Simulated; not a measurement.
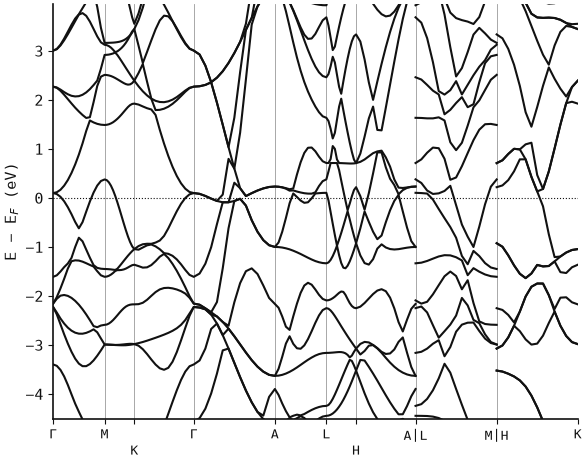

Band structure of TaW₂, space group P6/mmm, 3 atoms in the cell. Level of theory: DFT PBE, scalar-relativistic, plane waves, PAW, no spin polarisation, 12×12×18 k mesh, 420 eV cutoff, Gaussian smearing of 0.1 eV. Energies are counted from the Fermi level.

A metal: bands cross the Fermi level along this path. Bands cross the Fermi level on every line of the path. At K the nearest levels lie 1.04 eV below and 1.92 eV above the Fermi level.

The structure is an invented one, so it need not be a known or stable phase. Spin-orbit coupling is left out, which matters for W and Ta.

Timing: the PBE single point behind this (3 atoms in its input) took 99 s (wall time) on one thread of AMD EPYC (Zen 3), with a peak memory of 0.58 GiB. The host was shared with other jobs. The program was a development build.
